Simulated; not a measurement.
## Molecular dynamics, with input and output: MoHCl$_{5}$F$_{2}$ (part 1 of 3)

MoHCl$_{5}$F$_{2}$, computed with RKS PBE/def2-SVP.

It belongs to a series of runs on one base structure; here: dynamics from the highest image of the converged band. Figures and captions count atoms from 1; the log counts them from 0 in places.

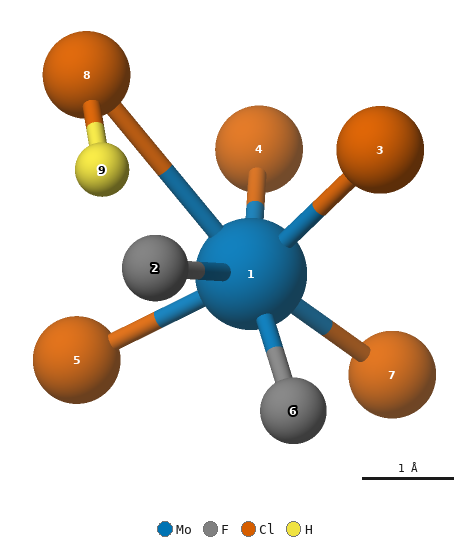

*The input geometry (ball-and-stick view, seen at a tilt; atoms are numbered from 1 in the order of the input). Sticks mark near contacts.*

### Input
```yaml
crystal:
  periodic: [false, false, false]
  atoms:
    - { symbol: Mo, position_ang: [0.167915, 0.151101, -0.133754] }
    - { symbol: F, position_ang: [0.495441, -0.429883, 1.84824] }
    - { symbol: Cl, position_ang: [2.441517, -0.017984, -0.246949] }
    - { symbol: Cl, position_ang: [0.216968, 2.194512, -1.248847] }
    - { symbol: Cl, position_ang: [-1.927831, 0.605852, 0.64933] }
    - { symbol: F, position_ang: [-0.092923, -1.693177, -0.036413] }
    - { symbol: Cl, position_ang: [-0.3466, -0.486892, -2.324045] }
    - { symbol: Cl, position_ang: [0.866345, 2.141686, 1.863956] }
    - { symbol: H, position_ang: [0.748067, 0.750985, 2.24248] }
basis:
  gaussian: { orbitals: def2-SVP }
hamiltonian:
  xc: pbe
md:
  timestep: 0.5
  n_steps: 200
  ensemble: nve
  temperature: 100.0
  initial_velocities: maxwell_boltzmann
  seed: 10835
```

Machine: 4 threads of Arm Neoverse V1, 24 GiB of memory available, shared host.

Launched with:
```bash
dft run input.yaml --threads 4 --pin off --max-ram 5120MiB --backend cpu --events-out ev --progress --plain --runs-dir out
```

### The program's output
```
Engine: dft, aarch64-unknown-linux-gnu
Functional definition: PBE
  parameter kappa = 0.804
  parameter beta = 0.06672455060314922
  exchange = pbe_x(kappa = kappa, mu = beta*pi^2/3)
  correlation = pbe_c(beta = beta)
1632 factors; their error is unknown
mean field evaluation 1: about -69864.3921 eV, gradient 5.8e1 eV
mean field evaluation 2: about -69470.6503 eV, gradient 3.9e2 eV
mean field evaluation 4: about -69867.9039 eV, gradient 3.6e1 eV
mean field evaluation 8: about -69870.9307 eV, gradient 2.9e0 eV
mean field evaluation 16: about -69870.8662 eV, gradient 4.1e-2 eV
mean field evaluation 32: about -69870.5324 eV, gradient 8.8e0 eV
mean field -69870.86622561 eV, -2567.7069736169 hartree, gradient 3.6e-5 eV, S^2 0.000000; 3 other end points of the search recorded, 0 dependent functions left out
the calculation of the forces begins
reference -69870.86630103 eV, -2567.7069763885 hartree; 59, 59 occupied and 95, 95 virtual orbitals, 1632 factors
md step     0: t =     0.00 fs  T =   100.0 K  F+E_penalty+E_count = -69870.86622561 eV  E_kin = 0.090482 eV  conserved = -69870.77574361 eV  (88 SCF iters)
these checks for a lower state are left out or cut short: starts, cluster_reference, orbital_swaps, neighbouring_geometries, increment
1632 factors; their error is unknown
mean field -69870.86614816 eV, -2567.7069707708 hartree, gradient 2.5e-5 eV, S^2 0.000000; 0 other end points of the search recorded, 0 dependent functions left out
the calculation of the forces begins
reference -69870.86622357 eV, -2567.7069735420 hartree; 59, 59 occupied and 95, 95 virtual orbitals, 1632 factors
md step     1: t =     0.50 fs  T =    99.9 K  F+E_penalty+E_count = -69870.86614816 eV  E_kin = 0.090405 eV  conserved = -69870.77574331 eV  (29 SCF iters)
[... from here on the SCF iterations and repeated set-up lines of each step are left out, up to the last step ...]
md step     2: t =     1.00 fs  T =    99.6 K  F+E_penalty+E_count = -69870.86588247 eV  E_kin = 0.090140 eV  conserved = -69870.77574259 eV  (30 SCF iters)
md step     3: t =     1.50 fs  T =    99.1 K  F+E_penalty+E_count = -69870.86543998 eV  E_kin = 0.089698 eV  conserved = -69870.77574149 eV  (30 SCF iters)
md step     4: t =     2.00 fs  T =    98.5 K  F+E_penalty+E_count = -69870.86483825 eV  E_kin = 0.089098 eV  conserved = -69870.77574008 eV  (30 SCF iters)
md step     5: t =     2.50 fs  T =    97.7 K  F+E_penalty+E_count = -69870.86409970 eV  E_kin = 0.088361 eV  conserved = -69870.77573840 eV  (30 SCF iters)
md step     6: t =     3.00 fs  T =    96.7 K  F+E_penalty+E_count = -69870.86325042 eV  E_kin = 0.087514 eV  conserved = -69870.77573665 eV  (31 SCF iters)
md step     7: t =     3.50 fs  T =    95.7 K  F+E_penalty+E_count = -69870.86231785 eV  E_kin = 0.086583 eV  conserved = -69870.77573448 eV  (31 SCF iters)
md step     8: t =     4.00 fs  T =    94.6 K  F+E_penalty+E_count = -69870.86133033 eV  E_kin = 0.085598 eV  conserved = -69870.77573219 eV  (31 SCF iters)
md step     9: t =     4.50 fs  T =    93.5 K  F+E_penalty+E_count = -69870.86031543 eV  E_kin = 0.084585 eV  conserved = -69870.77573069 eV  (30 SCF iters)
md step    10: t =     5.00 fs  T =    92.4 K  F+E_penalty+E_count = -69870.85929652 eV  E_kin = 0.083567 eV  conserved = -69870.77572943 eV  (30 SCF iters)
md step    11: t =     5.50 fs  T =    91.3 K  F+E_penalty+E_count = -69870.85829389 eV  E_kin = 0.082565 eV  conserved = -69870.77572887 eV  (31 SCF iters)
md step    12: t =     6.00 fs  T =    90.2 K  F+E_penalty+E_count = -69870.85732178 eV  E_kin = 0.081594 eV  conserved = -69870.77572827 eV  (29 SCF iters)
md step    13: t =     6.50 fs  T =    89.1 K  F+E_penalty+E_count = -69870.85639010 eV  E_kin = 0.080662 eV  conserved = -69870.77572802 eV  (30 SCF iters)
md step    14: t =     7.00 fs  T =    88.2 K  F+E_penalty+E_count = -69870.85550275 eV  E_kin = 0.079775 eV  conserved = -69870.77572811 eV  (29 SCF iters)
md step    15: t =     7.50 fs  T =    87.2 K  F+E_penalty+E_count = -69870.85465827 eV  E_kin = 0.078930 eV  conserved = -69870.77572849 eV  (29 SCF iters)
md step    16: t =     8.00 fs  T =    86.3 K  F+E_penalty+E_count = -69870.85385042 eV  E_kin = 0.078121 eV  conserved = -69870.77572910 eV  (29 SCF iters)
md step    17: t =     8.50 fs  T =    85.5 K  F+E_penalty+E_count = -69870.85306922 eV  E_kin = 0.077339 eV  conserved = -69870.77572990 eV  (29 SCF iters)
md step    18: t =     9.00 fs  T =    84.6 K  F+E_penalty+E_count = -69870.85230200 eV  E_kin = 0.076571 eV  conserved = -69870.77573076 eV  (29 SCF iters)
md step    19: t =     9.50 fs  T =    83.8 K  F+E_penalty+E_count = -69870.85153481 eV  E_kin = 0.075803 eV  conserved = -69870.77573149 eV  (30 SCF iters)
md step    20: t =    10.00 fs  T =    82.9 K  F+E_penalty+E_count = -69870.85075421 eV  E_kin = 0.075022 eV  conserved = -69870.77573221 eV  (30 SCF iters)
md step    21: t =    10.50 fs  T =    82.0 K  F+E_penalty+E_count = -69870.84994807 eV  E_kin = 0.074215 eV  conserved = -69870.77573278 eV  (30 SCF iters)
md step    22: t =    11.00 fs  T =    81.1 K  F+E_penalty+E_count = -69870.84910710 eV  E_kin = 0.073374 eV  conserved = -69870.77573309 eV  (30 SCF iters)
md step    23: t =    11.50 fs  T =    80.1 K  F+E_penalty+E_count = -69870.84822591 eV  E_kin = 0.072493 eV  conserved = -69870.77573312 eV  (30 SCF iters)
md step    24: t =    12.00 fs  T =    79.1 K  F+E_penalty+E_count = -69870.84730352 eV  E_kin = 0.071571 eV  conserved = -69870.77573287 eV  (30 SCF iters)
md step    25: t =    12.50 fs  T =    78.0 K  F+E_penalty+E_count = -69870.84634360 eV  E_kin = 0.070611 eV  conserved = -69870.77573235 eV  (30 SCF iters)
md step    26: t =    13.00 fs  T =    76.9 K  F+E_penalty+E_count = -69870.84535430 eV  E_kin = 0.069623 eV  conserved = -69870.77573161 eV  (29 SCF iters)
md step    27: t =    13.50 fs  T =    75.8 K  F+E_penalty+E_count = -69870.84434759 eV  E_kin = 0.068617 eV  conserved = -69870.77573066 eV  (30 SCF iters)
md step    28: t =    14.00 fs  T =    74.7 K  F+E_penalty+E_count = -69870.84333828 eV  E_kin = 0.067609 eV  conserved = -69870.77572948 eV  (30 SCF iters)
md step    29: t =    14.50 fs  T =    73.6 K  F+E_penalty+E_count = -69870.84234319 eV  E_kin = 0.066615 eV  conserved = -69870.77572841 eV  (30 SCF iters)
md step    30: t =    15.00 fs  T =    72.6 K  F+E_penalty+E_count = -69870.84137897 eV  E_kin = 0.065652 eV  conserved = -69870.77572743 eV  (30 SCF iters)
md step    31: t =    15.50 fs  T =    71.5 K  F+E_penalty+E_count = -69870.84046122 eV  E_kin = 0.064735 eV  conserved = -69870.77572660 eV  (31 SCF iters)
md step    32: t =    16.00 fs  T =    70.6 K  F+E_penalty+E_count = -69870.83960300 eV  E_kin = 0.063877 eV  conserved = -69870.77572601 eV  (30 SCF iters)
md step    33: t =    16.50 fs  T =    69.7 K  F+E_penalty+E_count = -69870.83881375 eV  E_kin = 0.063088 eV  conserved = -69870.77572570 eV  (30 SCF iters)
md step    34: t =    17.00 fs  T =    68.9 K  F+E_penalty+E_count = -69870.83809848 eV  E_kin = 0.062373 eV  conserved = -69870.77572570 eV  (29 SCF iters)
md step    35: t =    17.50 fs  T =    68.2 K  F+E_penalty+E_count = -69870.83745749 eV  E_kin = 0.061731 eV  conserved = -69870.77572610 eV  (29 SCF iters)
md step    36: t =    18.00 fs  T =    67.6 K  F+E_penalty+E_count = -69870.83688589 eV  E_kin = 0.061159 eV  conserved = -69870.77572668 eV  (29 SCF iters)
md step    37: t =    18.50 fs  T =    67.0 K  F+E_penalty+E_count = -69870.83637466 eV  E_kin = 0.060647 eV  conserved = -69870.77572750 eV  (29 SCF iters)
md step    38: t =    19.00 fs  T =    66.5 K  F+E_penalty+E_count = -69870.83591090 eV  E_kin = 0.060182 eV  conserved = -69870.77572852 eV  (30 SCF iters)
md step    39: t =    19.50 fs  T =    66.0 K  F+E_penalty+E_count = -69870.83547877 eV  E_kin = 0.059749 eV  conserved = -69870.77572964 eV  (29 SCF iters)
md step    40: t =    20.00 fs  T =    65.6 K  F+E_penalty+E_count = -69870.83506070 eV  E_kin = 0.059330 eV  conserved = -69870.77573083 eV  (29 SCF iters)
md step    41: t =    20.50 fs  T =    65.1 K  F+E_penalty+E_count = -69870.83463857 eV  E_kin = 0.058906 eV  conserved = -69870.77573221 eV  (30 SCF iters)
md step    42: t =    21.00 fs  T =    64.6 K  F+E_penalty+E_count = -69870.83419405 eV  E_kin = 0.058461 eV  conserved = -69870.77573323 eV  (30 SCF iters)
md step    43: t =    21.50 fs  T =    64.1 K  F+E_penalty+E_count = -69870.83371144 eV  E_kin = 0.057977 eV  conserved = -69870.77573457 eV  (30 SCF iters)
md step    44: t =    22.00 fs  T =    63.5 K  F+E_penalty+E_count = -69870.83317566 eV  E_kin = 0.057440 eV  conserved = -69870.77573527 eV  (30 SCF iters)
md step    45: t =    22.50 fs  T =    62.8 K  F+E_penalty+E_count = -69870.83257602 eV  E_kin = 0.056840 eV  conserved = -69870.77573574 eV  (29 SCF iters)
md step    46: t =    23.00 fs  T =    62.1 K  F+E_penalty+E_count = -69870.83190483 eV  E_kin = 0.056169 eV  conserved = -69870.77573598 eV  (30 SCF iters)
md step    47: t =    23.50 fs  T =    61.3 K  F+E_penalty+E_count = -69870.83115832 eV  E_kin = 0.055422 eV  conserved = -69870.77573611 eV  (29 SCF iters)
md step    48: t =    24.00 fs  T =    60.3 K  F+E_penalty+E_count = -69870.83033618 eV  E_kin = 0.054600 eV  conserved = -69870.77573586 eV  (30 SCF iters)
md step    49: t =    24.50 fs  T =    59.4 K  F+E_penalty+E_count = -69870.82944241 eV  E_kin = 0.053707 eV  conserved = -69870.77573538 eV  (30 SCF iters)
md step    50: t =    25.00 fs  T =    58.3 K  F+E_penalty+E_count = -69870.82848451 eV  E_kin = 0.052750 eV  conserved = -69870.77573472 eV  (31 SCF iters)
md step    51: t =    25.50 fs  T =    57.2 K  F+E_penalty+E_count = -69870.82747328 eV  E_kin = 0.051739 eV  conserved = -69870.77573391 eV  (30 SCF iters)
md step    52: t =    26.00 fs  T =    56.0 K  F+E_penalty+E_count = -69870.82642234 eV  E_kin = 0.050689 eV  conserved = -69870.77573290 eV  (31 SCF iters)
md step    53: t =    26.50 fs  T =    54.8 K  F+E_penalty+E_count = -69870.82534774 eV  E_kin = 0.049616 eV  conserved = -69870.77573174 eV  (30 SCF iters)
md step    54: t =    27.00 fs  T =    53.6 K  F+E_penalty+E_count = -69870.82426731 eV  E_kin = 0.048537 eV  conserved = -69870.77573057 eV  (29 SCF iters)
md step    55: t =    27.50 fs  T =    52.5 K  F+E_penalty+E_count = -69870.82319982 eV  E_kin = 0.047470 eV  conserved = -69870.77572937 eV  (30 SCF iters)
md step    56: t =    28.00 fs  T =    51.3 K  F+E_penalty+E_count = -69870.82216438 eV  E_kin = 0.046436 eV  conserved = -69870.77572820 eV  (30 SCF iters)
md step    57: t =    28.50 fs  T =    50.2 K  F+E_penalty+E_count = -69870.82117963 eV  E_kin = 0.045453 eV  conserved = -69870.77572711 eV  (132 SCF iters)
md step    58: t =    29.00 fs  T =    49.2 K  F+E_penalty+E_count = -69870.82026301 eV  E_kin = 0.044537 eV  conserved = -69870.77572615 eV  (29 SCF iters)
md step    59: t =    29.50 fs  T =    48.3 K  F+E_penalty+E_count = -69870.81942996 eV  E_kin = 0.043705 eV  conserved = -69870.77572534 eV  (29 SCF iters)
md step    60: t =    30.00 fs  T =    47.5 K  F+E_penalty+E_count = -69870.81869327 eV  E_kin = 0.042969 eV  conserved = -69870.77572474 eV  (29 SCF iters)
md step    61: t =    30.50 fs  T =    46.8 K  F+E_penalty+E_count = -69870.81806241 eV  E_kin = 0.042338 eV  conserved = -69870.77572436 eV  (30 SCF iters)
md step    62: t =    31.00 fs  T =    46.2 K  F+E_penalty+E_count = -69870.81754285 eV  E_kin = 0.041819 eV  conserved = -69870.77572405 eV  (31 SCF iters)
md step    63: t =    31.50 fs  T =    45.8 K  F+E_penalty+E_count = -69870.81713656 eV  E_kin = 0.041412 eV  conserved = -69870.77572422 eV  (30 SCF iters)
md step    64: t =    32.00 fs  T =    45.4 K  F+E_penalty+E_count = -69870.81684048 eV  E_kin = 0.041116 eV  conserved = -69870.77572466 eV  (30 SCF iters)
md step    65: t =    32.50 fs  T =    45.2 K  F+E_penalty+E_count = -69870.81664776 eV  E_kin = 0.040922 eV  conserved = -69870.77572561 eV  (30 SCF iters)
md step    66: t =    33.00 fs  T =    45.1 K  F+E_penalty+E_count = -69870.81654672 eV  E_kin = 0.040820 eV  conserved = -69870.77572655 eV  (30 SCF iters)
md step    67: t =    33.50 fs  T =    45.1 K  F+E_penalty+E_count = -69870.81652291 eV  E_kin = 0.040795 eV  conserved = -69870.77572768 eV  (32 SCF iters)
md step    68: t =    34.00 fs  T =    45.1 K  F+E_penalty+E_count = -69870.81655876 eV  E_kin = 0.040830 eV  conserved = -69870.77572894 eV  (32 SCF iters)
md step    69: t =    34.50 fs  T =    45.2 K  F+E_penalty+E_count = -69870.81663482 eV  E_kin = 0.040905 eV  conserved = -69870.77573026 eV  (32 SCF iters)
md step    70: t =    35.00 fs  T =    45.3 K  F+E_penalty+E_count = -69870.81673096 eV  E_kin = 0.040999 eV  conserved = -69870.77573161 eV  (31 SCF iters)
md step    71: t =    35.50 fs  T =    45.4 K  F+E_penalty+E_count = -69870.81682762 eV  E_kin = 0.041095 eV  conserved = -69870.77573292 eV  (39 SCF iters)
md step    72: t =    36.00 fs  T =    45.5 K  F+E_penalty+E_count = -69870.81690721 eV  E_kin = 0.041173 eV  conserved = -69870.77573415 eV  (38 SCF iters)
md step    73: t =    36.50 fs  T =    45.6 K  F+E_penalty+E_count = -69870.81695523 eV  E_kin = 0.041220 eV  conserved = -69870.77573496 eV  (39 SCF iters)
md step    74: t =    37.00 fs  T =    45.6 K  F+E_penalty+E_count = -69870.81696222 eV  E_kin = 0.041227 eV  conserved = -69870.77573526 eV  (39 SCF iters)
md step    75: t =    37.50 fs  T =    45.5 K  F+E_penalty+E_count = -69870.81692479 eV  E_kin = 0.041190 eV  conserved = -69870.77573517 eV  (39 SCF iters)
md step    76: t =    38.00 fs  T =    45.4 K  F+E_penalty+E_count = -69870.81684617 eV  E_kin = 0.041112 eV  conserved = -69870.77573461 eV  (39 SCF iters)
md step    77: t =    38.50 fs  T =    45.3 K  F+E_penalty+E_count = -69870.81673679 eV  E_kin = 0.041003 eV  conserved = -69870.77573361 eV  (38 SCF iters)
md step    78: t =    39.00 fs  T =    45.2 K  F+E_penalty+E_count = -69870.81661449 eV  E_kin = 0.040882 eV  conserved = -69870.77573255 eV  (39 SCF iters)
md step    79: t =    39.50 fs  T =    45.1 K  F+E_penalty+E_count = -69870.81650228 eV  E_kin = 0.040771 eV  conserved = -69870.77573086 eV  (32 SCF iters)
md step    80: t =    40.00 fs  T =    45.0 K  F+E_penalty+E_count = -69870.81642890 eV  E_kin = 0.040700 eV  conserved = -69870.77572895 eV  (31 SCF iters)
md step    81: t =    40.50 fs  T =    45.0 K  F+E_penalty+E_count = -69870.81642544 eV  E_kin = 0.040698 eV  conserved = -69870.77572703 eV  (32 SCF iters)
md step    82: t =    41.00 fs  T =    45.1 K  F+E_penalty+E_count = -69870.81652291 eV  E_kin = 0.040798 eV  conserved = -69870.77572525 eV  (30 SCF iters)
md step    83: t =    41.50 fs  T =    45.3 K  F+E_penalty+E_count = -69870.81674947 eV  E_kin = 0.041026 eV  conserved = -69870.77572389 eV  (30 SCF iters)
md step    84: t =    42.00 fs  T =    45.8 K  F+E_penalty+E_count = -69870.81712722 eV  E_kin = 0.041404 eV  conserved = -69870.77572302 eV  (31 SCF iters)
md step    85: t =    42.50 fs  T =    46.4 K  F+E_penalty+E_count = -69870.81766994 eV  E_kin = 0.041947 eV  conserved = -69870.77572280 eV  (31 SCF iters)
md step    86: t =    43.00 fs  T =    47.1 K  F+E_penalty+E_count = -69870.81838106 eV  E_kin = 0.042658 eV  conserved = -69870.77572325 eV  (31 SCF iters)
md step    87: t =    43.50 fs  T =    48.1 K  F+E_penalty+E_count = -69870.81925290 eV  E_kin = 0.043528 eV  conserved = -69870.77572442 eV  (31 SCF iters)
md step    88: t =    44.00 fs  T =    49.2 K  F+E_penalty+E_count = -69870.82026679 eV  E_kin = 0.044541 eV  conserved = -69870.77572620 eV  (30 SCF iters)
md step    89: t =    44.50 fs  T =    50.5 K  F+E_penalty+E_count = -69870.82139461 eV  E_kin = 0.045666 eV  conserved = -69870.77572842 eV  (30 SCF iters)
```

Run time: the PBE/def2-SVP dynamics run behind this (9 atoms in its input) took 10 min (wall time) on 4 threads of Arm Neoverse V1. The machine was shared with other jobs. The program was a development build.
